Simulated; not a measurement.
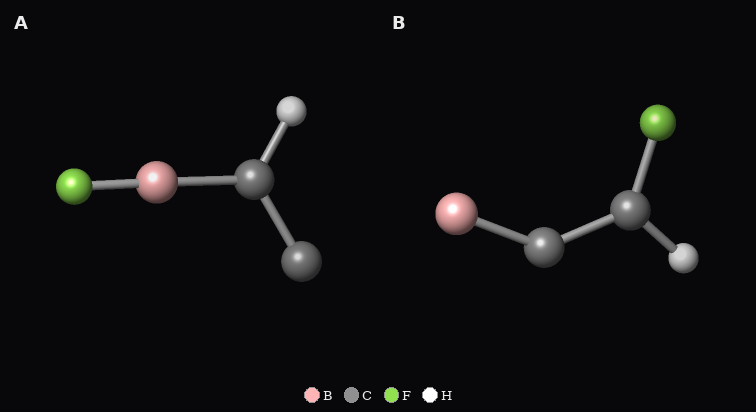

2 stationary structures of one formula. Charge +1, singlet. Geometries: PBE0-D4/def2-TZVP. Electronic energies: RHF-CCSD(T) (frozen core)/def2-TZVPP, without zero-point energy. No frequency run is at hand to confirm each as a minimum.

Which structure is the most stable?

A is lowest (Cs); B lies 3.337 eV above it (Cs).

Give E(B) − E(A) in eV at these levels too: RHF-CCSD(T) (frozen core)/def2-TZVPP; PBE-D4/def2-TZVPP; r2SCAN-D4/def2-TZVPP; B3LYP-D4/def2-TZVPP; PBE0-D4/def2-TZVP; ωB97M-V/def2-TZVPP; PBE0-D4/def2-TZVPP.

```
                               level  E(B) − E(A) (eV)
RHF-CCSD(T) (frozen core)/def2-TZVPP            +3.337
                   PBE-D4/def2-TZVPP            +3.380
                r2SCAN-D4/def2-TZVPP            +3.668
                 B3LYP-D4/def2-TZVPP            +3.814
                   PBE0-D4/def2-TZVP            +3.785
                  ωB97M-V/def2-TZVPP            +4.093
                  PBE0-D4/def2-TZVPP            +3.785
```

Time and hardware: 14 timed runs behind this (inputs of 5 atoms) needed 0.55 to 13 s of wall time each (median 1.1 s), on 2 threads of Intel Xeon 6975P-C. The hosts were shared with other jobs. The program was a development build.
